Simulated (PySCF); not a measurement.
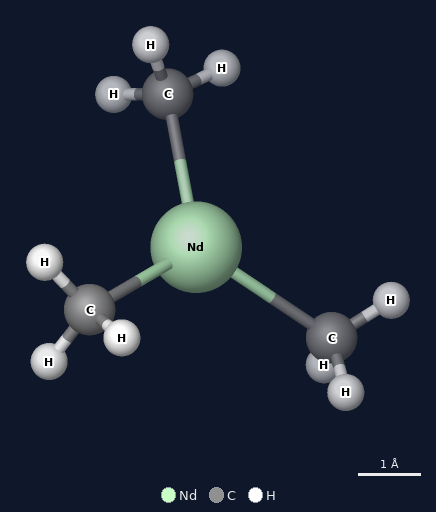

C3H9Nd (charge −1), before the relaxation. The picture is a ball-and-stick view, seen at a tilt.

The start is a saddle point found before, displaced along its imaginary mode.

Method: RKS PBE0, Nd lcecp-0-SVP with ECP50, C def2-SVP, H def2-SVP; non-relativistic Hamiltonian with scalar-relativistic core potentials; density fitting (PySCF).

The input:
```
mol = gto.M(atom='''
Nd    -0.00000     0.00000    -0.00014
C      2.75269    -0.00567     0.00234
H      3.19233     0.29665    -1.00816
H      3.21615     0.72354     0.74894
H      3.21500    -1.01878     0.23818
C     -1.37144     2.38674     0.00234
H     -1.85307     2.61631    -1.00816
H     -2.23468     2.42349     0.74894
H     -0.72521     3.29366     0.23818
C     -1.38126    -2.38107     0.00234
H     -1.33926    -2.91296    -1.00816
H     -0.98147    -3.14704     0.74894
H     -2.48979    -2.27488     0.23818''',
    basis={'Nd': 'lcecp-0-SVP', 'C': 'def2-SVP', 'H': 'def2-SVP'},
    ecp={'Nd': 'lcecp-0-SVP'},
    charge=-1, spin=0)
mf = dft.RKS(mol, xc='PBE0')
mf.grids.atom_grid = (50, 194)  # f atoms: at least (60, 302), unpruned
mf = mf.density_fit()  # Nd AutoAux, C def2-universal-JKFIT, H def2-universal-JKFIT
mf.conv_tol = 1e-08; mf.max_cycle = 55
mf.kernel(dm0)
# quasi-Newton relaxation in Cartesian coordinates to a largest gradient under 0.00045 Eh/bohr, steps kept in the point group
```

Command:
```bash
OMP_NUM_THREADS=2 python run.py
```

### Predict the outcome.

The largest moves after the best rigid fit, 0.030 Å, are those of H4, H8 and H12. Largest moves by element: H 0.030 Å, Nd 0.003 Å, C 0.001 Å. Some distances before and after: C10–H11 1.143 → 1.115 Å. The energy falls by 0.103 eV in 4 geometry steps. Largest force component: 0.75 eV/Å at the start, 0.0058 eV/Å at the end.

History of the run:

| step | E − E(0), eV | largest force component, eV/Å |
| --- | --- | --- |
| 0 | 0.0000 | 0.7514 |
| 1 | -0.1028 | 0.0447 |
| 2 | -0.1032 | 0.0210 |
| 3 | -0.1033 | 0.0059 |
| 4 | -0.1033 | 0.0058 |

The structure at the end:

```xyz
13

Nd    0.0000    0.0000    0.0030
C     2.7536   -0.0049    0.0018
H     3.1921    0.2881   -0.9802
H     3.2159    0.7025    0.7277
H     3.2178   -0.9908    0.2310
C    -1.3726    2.3872    0.0018
H    -1.8455    2.6204   -0.9802
H    -2.2163    2.4338    0.7277
H    -0.7508    3.2821    0.2310
C    -1.3811   -2.3822    0.0018
H    -1.3466   -2.9085   -0.9802
H    -0.9996   -3.1363    0.7277
H    -2.4670   -2.2913    0.2310
```

Limits of the set-up: the basis has no diffuse functions, which an anion needs.

Cost: the PySCF run behind this (13 atoms in its input) took 26 s (wall time) on 2 threads of Intel Xeon Platinum 8488C (Sapphire Rapids). The host was shared with other jobs, which can slow a run.
